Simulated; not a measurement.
# 1T-FeI₂ monolayer from above and from the side

1T-FeI₂ monolayer; a = 3.962 Å in the plane. The picture shows the structure after relaxing cell and atoms with PBE with D3(BJ) dispersion.

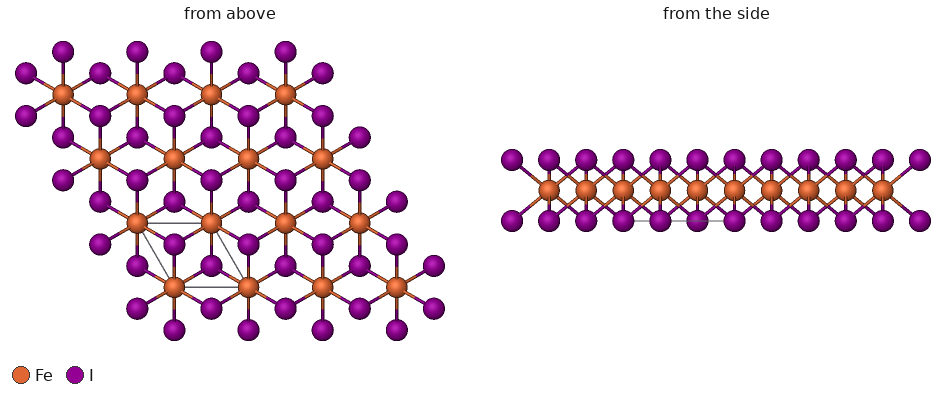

From bottom to top the planes hold I, Fe, I, and the layer measures 3.26 Å from the lowest to the highest nuclei. Each Fe has six I neighbours, 2.81 Å away, at the corners of a regular octahedron. Seen from above, the upper and lower neighbours of Fe show at different places, turned by about 60°, which tells the octahedron from a prism.

Measured cost: 2 min on 4 threads of Intel Xeon Platinum 8488C (Sapphire Rapids), shared host (cell relaxation, PBE-D3(BJ), spin-polarised, FeI2, 3 atoms, k-mesh 12×12×1, cutoff 420 eV).
